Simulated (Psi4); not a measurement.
# AlH3 (SMILES [AlH3]): BP86/pcseg-4 (density fitting, sweep point 5)

What is the vertical electron affinity of AlH3 at BP86/pcseg-4 (density fitting, sweep point 5)? Input form: a Python script.

The results are computed with Psi4 1.11.

## (1) Starting point

AlH3: 4 atoms, total charge 0, spin state singlet. SMILES: `[AlH3]`. The shape is that of a PBE0-D4/def2-TZVP optimisation.

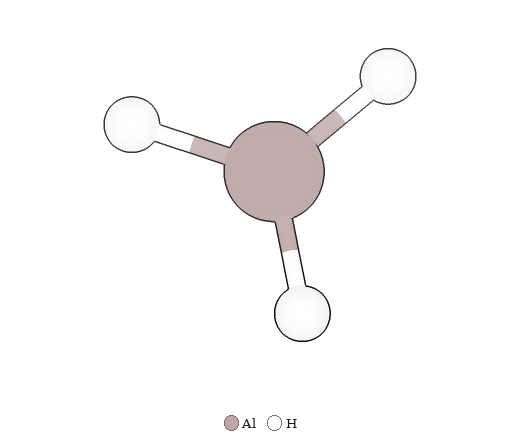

Viewed from a chosen angle; aluminium light grey, hydrogen white.

## (2) The energy at BP86/pcseg-4 (density fitting, sweep point 5)

Contents of job.py:

```python
import psi4

psi4.set_memory('1600 MB')
psi4.set_num_threads(1)
psi4.set_output_file('output.dat', False)

molecule = psi4.geometry("""
0 1
Al     0.013700    -0.014800    -0.005100
H      0.633200     0.670900     1.283600
H     -1.340800    -0.832000     0.105100
H      0.749400     0.115700    -1.403900
symmetry c1
""")

psi4.set_options({
    'puream': True,
    'scf_type': 'df',
    'dft_radial_points': 99,
    'dft_spherical_points': 590,
})

E = psi4.energy("bp86/pcseg-4")
print(f'total energy {E:.8f} hartree = {E * 27.211386:.5f} eV')
for k, v in sorted(psi4.core.scalar_variables().items()):
    print(f'{k:45s} {v:18.10f}')
```

Command:

```sh
$ python job.py
```

output.dat:

```text
[...]
  Running in c1 symmetry.
[...]
  Nuclear repulsion =   13.592190814956911
[...]
  Multiplicity = 1
[...]
  Nalpha       = 8
  Nbeta        = 8
[...]
    Number of basis functions: 288
[...]
   @DF-RKS iter   1:  -244.17578942107986   -3.52348e-01   9.68841e-04 ADIIS/DIIS
[...]
   @DF-RKS iter   6:  -244.23378593153842   -2.34618e-08   1.75063e-07 DIIS
[...]
    Orbital Energies [Eh]
    ---------------------
    Doubly Occupied:
       1A    -55.400965     2A     -3.937778     3A     -2.545960
       4A     -2.535432     5A     -2.535432     6A     -0.381748
       7A     -0.272803     8A     -0.272794
[...]
  @DF-RKS Final Energy:  -244.23378593153842
   => Energetics <=
    Nuclear Repulsion Energy =             13.5921908149569113
    One-Electron Energy =                -365.8257153015582617
    Two-Electron Energy =                 127.7496715363007240
    DFT Exchange-Correlation Energy =     -19.7499329812377624
    Empirical Dispersion Energy =           0.0000000000000000
    VV10 Nonlocal Energy =                  0.0000000000000000
    Total Energy =                       -244.2337859315384208
[...]
 Multipole Moments:
 ------------------------------------------------------------------------------------
     Multipole            Electronic (a.u.)      Nuclear  (a.u.)        Total (a.u.)
 ------------------------------------------------------------------------------------
 L = 1.  Multiply by 2.5417464519 to convert [e a0] to [Debye]
 Dipole X            :         -0.0010231            0.0006119           -0.0004112
 Dipole Y            :          0.0014451           -0.0008742            0.0005709
 Dipole Z            :         -0.0001285            0.0000874           -0.0000411
 Magnitude           :                                                    0.0007048
[...]
```

The script printed:

```text
total energy -244.23378593 hartree = -6645.93982 eV
CURRENT ENERGY                                   -244.2337859315
CURRENT REFERENCE ENERGY                         -244.2337859315
DD SOLVATION ENERGY                                 0.0000000000
DFT FUNCTIONAL TOTAL ENERGY                      -244.2337859315
DFT TOTAL ENERGY                                 -244.2337859315
DFT VV10 ENERGY                                     0.0000000000
DFT XC ENERGY                                     -19.7499329812
GRID ELECTRONS ALPHA                                7.9999999867
GRID ELECTRONS BETA                                 7.9999999867
GRID ELECTRONS TOTAL                               15.9999999733
NUCLEAR REPULSION ENERGY                           13.5921908150
ONE-ELECTRON ENERGY                              -365.8257153016
PCM POLARIZATION ENERGY                             0.0000000000
PE ENERGY                                           0.0000000000
SCF ITERATION ENERGY                             -244.2337859315
SCF ITERATIONS                                      6.0000000000
SCF TOTAL ENERGY                                 -244.2337859315
TWO-ELECTRON ENERGY                               127.7496715363
XC GRID RADIAL POINTS                              99.0000000000
XC GRID SPHERICAL POINTS                          590.0000000000
XC GRID TOTAL POINTS                           227350.0000000000
```

Wall time 38 s (1 thread of Intel Xeon Platinum 8259CL at 2.50GHz (Skylake/Cascade Lake), shared host); peak memory 1.4 GiB.

## (3) The doublet anion

Contents of job.py:

```python
import psi4

psi4.set_memory('1600 MB')
psi4.set_num_threads(1)
psi4.core.set_output_file('alh3.out', False)

mol = psi4.geometry("""
-1 2
Al     0.013700    -0.014800    -0.005100
H      0.633200     0.670900     1.283600
H     -1.340800    -0.832000     0.105100
H      0.749400     0.115700    -1.403900
symmetry c1
""")

psi4.set_options({
    'basis': 'pcseg-4',
    'reference': 'uks',
    'puream': True,
    'scf_type': 'df',
    'dft_radial_points': 99,
    'dft_spherical_points': 590,
    'maxiter': 100,
})

E, wfn = psi4.energy("bp86", molecule=mol, return_wfn=True)
print('E =', round(E, 9))
```

Command:

```sh
$ python job.py
```

alh3.out:

```text
[...]
  Running in c1 symmetry.
[...]
  Nuclear repulsion =   13.592190814956911
[...]
  Multiplicity = 2
[...]
  Nalpha       = 9
  Nbeta        = 8
[...]
    Number of basis functions: 288
[...]
   @DF-UKS iter   1:  -244.09650111465521   -2.73060e-01   1.35292e-03 DIIS/ADIIS
[...]
   @DF-UKS iter   7:  -244.25128863461882   -2.44076e-07   7.33794e-07 DIIS
[...]
   @S^2 Observed:                7.528850259E-01
[...]
    Orbital Energies [Eh]
    ---------------------
    Alpha Occupied:
       1A    -55.184357     2A     -3.722708     3A     -2.328444
       4A     -2.321721     5A     -2.321721     6A     -0.191391
       7A     -0.085791     8A     -0.085783     9A      0.054777
    Alpha Virtual:
      10A      0.112784    11A      0.112787    12A      0.117847
      13A      0.134970    14A      0.150315    15A      0.178181
      16A      0.178185    17A      0.224205    18A      0.224207
      19A      0.254435    20A      0.273295    21A      0.273295
      22A      0.323285    23A      0.339453    24A      0.339457
      25A      0.362937    26A      0.411111    27A      0.423813
[...]
  @DF-UKS Final Energy:  -244.25128863461882
   => Energetics <=
    Nuclear Repulsion Energy =             13.5921908149569113
    One-Electron Energy =                -369.1205037112176228
    Two-Electron Energy =                 131.1624808340574475
    DFT Exchange-Correlation Energy =     -19.8854565724155279
    Empirical Dispersion Energy =           0.0000000000000000
    VV10 Nonlocal Energy =                  0.0000000000000000
    Total Energy =                       -244.2512886346188168
[...]
 Multipole Moments:
 ------------------------------------------------------------------------------------
     Multipole            Electronic (a.u.)      Nuclear  (a.u.)        Total (a.u.)
 ------------------------------------------------------------------------------------
 L = 1.  Multiply by 2.5417464519 to convert [e a0] to [Debye]
 Dipole X            :         -0.0004930            0.0006119            0.0001189
 Dipole Y            :          0.0005724           -0.0008742           -0.0003018
 Dipole Z            :          0.0000830            0.0000874            0.0001704
 Magnitude           :                                                    0.0003664
[...]
```

Standard output:

```text
E = -244.251288635
```

It took 60 s on 1 thread of Intel Xeon Platinum 8259CL at 2.50GHz (Skylake/Cascade Lake), shared host; peak memory 1.4 GiB.

## (4) Summary of results

Level: BP86/pcseg-4 (density fitting, sweep point 5).

| quantity | value |
| --- | --- |
| singlet AlH3: total energy | -244.23379 Eh |
| singlet AlH3: dipole moment | 0.00 D |
| singlet AlH3: HOMO energy | -7.42 eV |
| singlet AlH3: LUMO energy | -2.60 eV |
| singlet AlH3: HOMO–LUMO gap | 4.82 eV |
| doublet anion: total energy | -244.25129 Eh |
| doublet anion: HOMO energy (highest over α and β) | 1.49 eV |
| doublet anion: LUMO energy (lowest over α and β) | 2.28 eV |
| doublet anion: ⟨S²⟩ | 0.753 |
| vertical electron affinity (to the doublet anion) | 0.476 eV |

At fixed nuclei the extra electron is bound by 0.48 eV (46.0 kJ/mol). The basis has no diffuse functions, so the error can be as large as this value. The HOMO (doublet anion) lies at positive energy, 1.49 eV, as semi-local functionals often give for anions; only total energies tell whether the electron is bound.
